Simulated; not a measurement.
Si$_{2}$H$_{6}$O: several calculations on one system

**1. Relaxation**

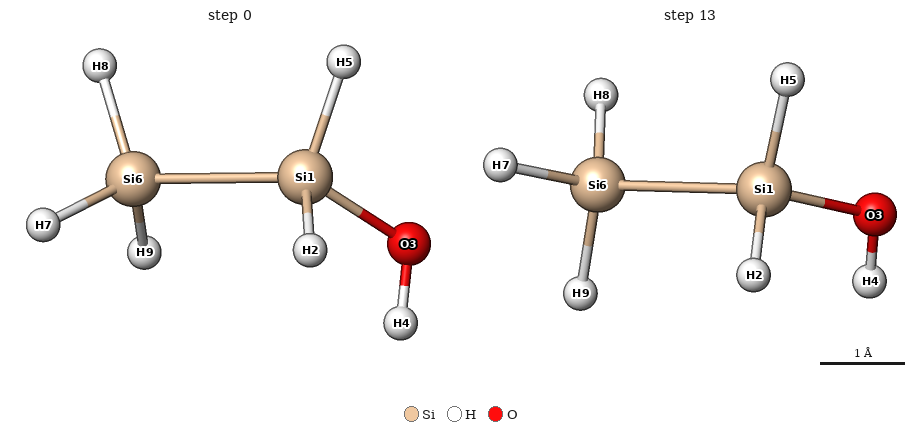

The structure of Si$_{2}$H$_{6}$O before (left) and after (right) a relaxation, at one scale.

A ball-and-stick model, seen at a tilt.

The run was meant to prepare an end point of a later path (reaction) calculation, from a guessed geometry; whether the relaxed structure still is that end point isn't judged here.

The calculation used RKS r2SCANh-D4/cc-pVDZ. Set-up: no spin polarisation; force threshold 0.03 eV/Å; at most 50 steps.

Q: Describe what moved and what it gained.

A: Over 12 accepted moves (13 points after the start) the energy falls by 34.3 kJ/mol. Largest force component: 1.3 eV/Å at the start, 0.029 eV/Å at the end. The line search rejected the trial step at point 6 of the run, counted from 0. The forces were under the threshold at step 11 (counted from 0), but the run went on from there. The largest moves after the best rigid fit, 0.82 Å, are those of H4 and H8. By element the largest moves are H 0.82 Å, O 0.37 Å, Si 0.20 Å. Among the contacts that change: Si1–H2 1.456 → 1.502 Å, Si1–O3 1.673 → 1.693 Å, Si1–Si6 2.364 → 2.352 Å. Among the angles between lasting bonds that change: H2–Si1–O3 92.5° → 111.6°, H2–Si1–Si6 114.4° → 108.9°, H2–Si1–H5 113.5° → 108.8°. Among other motions, groups turn about Si1–Si6 by about 45°.

**2. Relaxation**

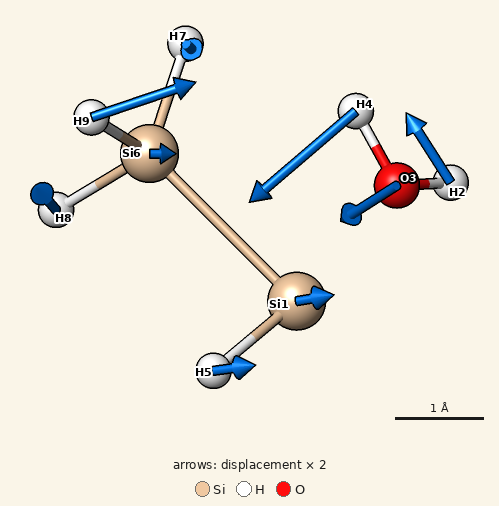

This is a relaxation of Si2H6O. The starting structure is drawn; blue arrows show the displacements, magnified 2 times. The two geometries are superimposed by the best rigid fit.

The picture is a ball-and-stick view, seen from a free direction.

The run was meant to prepare an end point of a later path (reaction) calculation, from a guessed geometry; whether the relaxed structure still is that end point isn't judged here.

The calculation used an electronic-structure code, RKS r2SCANh-D4/cc-pVDZ. Settings: no spin polarisation; force threshold 0.03 eV/Å; at most 50 steps.

### Describe the change and its energy.

H4 moves most after the best rigid fit: 0.81 Å. Largest moves by element: H 0.81 Å, O 0.60 Å, Si 0.24 Å. Some distances before and after: Si1–O3 2.855 → 2.102 Å, Si1–Si6 2.381 → 2.406 Å, Si6–H9 1.501 → 1.524 Å, H2–O3 0.985 → 0.969 Å. Bond angles that change, for instance: Si1–Si6–H8 103.1° → 116.2°, Si1–Si6–H9 117.5° → 106.8°, H7–Si6–H9 107.5° → 103.9°. After 13 accepted moves (14 points after the start) the energy has fallen by 13.1 kcal/mol. Largest force component: 1.1 eV/Å at the start, 0.022 eV/Å at the end. The line search rejected the trial step at point 6 of the run, counted from 0.

Limits of the set-up: the start holds two separate molecules, 2.7 Å apart at their closest, whose relative position is a soft coordinate.

**3. Path**

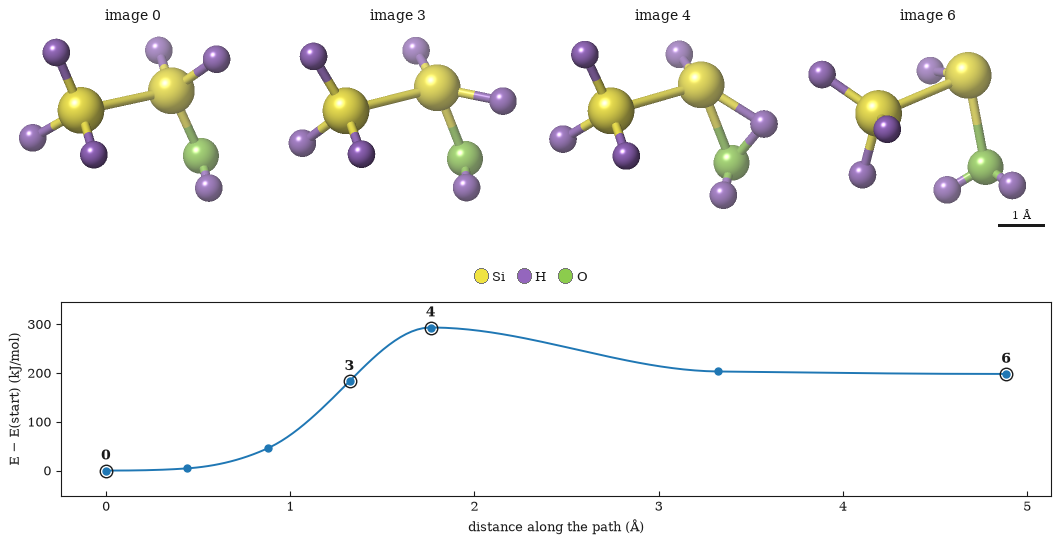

A nudged-elastic-band calculation for Si2H6O. Images are numbered from 0 (start) to 6 (end). Style: ball-and-stick. Shown at a tilt.

These are results of RKS r2SCANh-D4/cc-pVDZ, not measurements. Run with 5 movable images; climbing image; force threshold 0.05 eV/Å; iteration limit 60; starting path through a guess of the saddle point.

### What happens along the path, and what is the barrier?

A hydrogen atom shifts from one atom to another. Breaking: H–Si (1.50 → 2.59 Å). Forming: H–O (2.65 → 0.97 Å). Forward barrier 293.3 kJ/mol, backward barrier 95.1 kJ/mol, with image 4 at the top; the reaction energy is +198.1 kJ/mol. The band converged in 25 iterations. The largest component of the band force went from 6.5 to 0.033 eV/Å. The climbing image converged on the top of the path. Its vibrational analysis gives one imaginary mode (1401i cm⁻¹), as a transition state must have.

The run took 2.8 min on 2 threads of Intel(R) Xeon(R) 6975P-C (Granite Rapids), on a shared host, peak memory 0.2 GiB.
